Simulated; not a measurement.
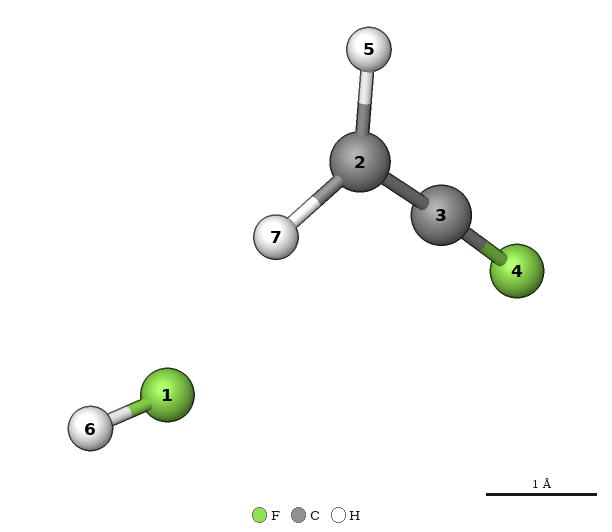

The species has charge +1 and is a spin singlet. Computed geometry: PBE0-D4/def2-TZVP optimisation. No frequency run is at hand to confirm it as a minimum.

Give the bond lengths.

| bond | length (Å) |
| --- | --- |
| F1–H6 | 0.927 |
| C2–C3 | 1.255 |
| C2–H5 | 1.092 |
| C2–H7 | 1.115 |
| C3–F4 | 1.208 |

Cost: the PBE0-D4/def2-TZVP run behind this (7 atoms in its input) took 24 s of wall time on 2 threads of Arm Neoverse V1. The host was shared, and the program was a development build.
